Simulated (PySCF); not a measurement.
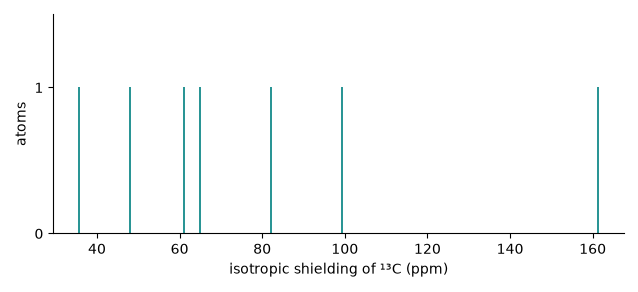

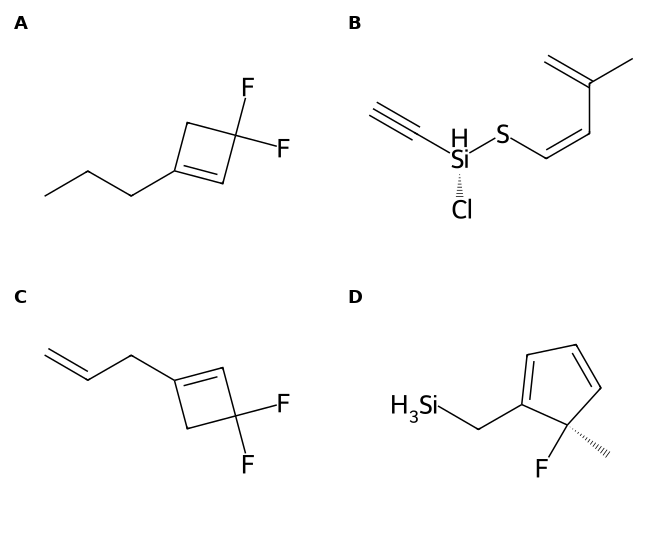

The sticks are computed shieldings of one of the molecules, for one fixed geometry (GFN2-xTB) with near-equal lines merged to their mean. Low shielding means a high chemical shift. Method: GIAO PBE0/pcSseg-1 NMR shielding, non-relativistic, gas phase (PySCF 2.14.0).

Question: Match the spectrum to a structure.

Answer: B, `C#C[Si@@H](Cl)S/C=C\C(=C)C`. Its 7 C atoms give lines at 35.7, 48.0, 61.1, 64.9, 82.1, 99.3, 161.3 ppm.

The geometry is semi-empirical. Around Si such bond lengths and angles can be off by a tenth of an ångström or more and by several degrees, and values that hang on the shape move with them.

Cost: 4 timed runs behind this (PBE0/pcSseg-1 NMR shielding; inputs of 17 to 20 atoms) needed 33 to 63 s of wall time each, on one thread of Arm Neoverse V1 or Arm Neoverse V2. The hosts were shared with other jobs.
